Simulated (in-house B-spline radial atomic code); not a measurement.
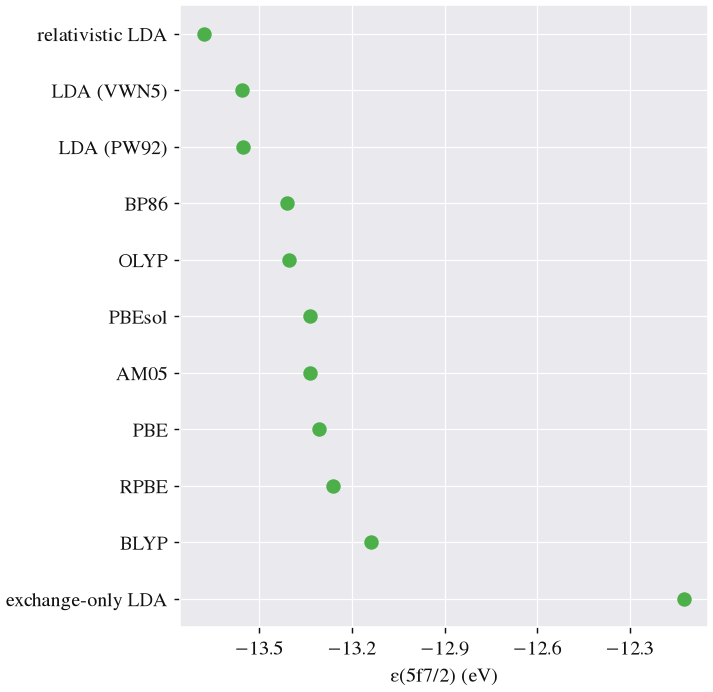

The thorium ion Th²⁺; electrons: [Rn] 5f1 6d1 (open shells shared over both j by 2j + 1). All runs are Dirac and spherical, computed with an in-house B-spline radial code. The plot shows the eigenvalue (eV) of the 5f7/2 orbital by 11 methods.

**How much do the methods differ, and in which order?**

The deepest is relativistic LDA (−13.7) and the shallowest exchange-only LDA (−12.1), a spread of 1.55 eV. In order (eV): relativistic LDA (−13.7), LDA (VWN5) (−13.6), LDA (PW92) (−13.6), BP86 (−13.4), OLYP (−13.4), PBEsol (−13.3), AM05 (−13.3), PBE (−13.3), RPBE (−13.3), BLYP (−13.1), exchange-only LDA (−12.1).

Timing: 11 timed runs behind this took 2.5 to 2.7 s of wall time each (median 2.6 s), on one thread (processor not recorded).
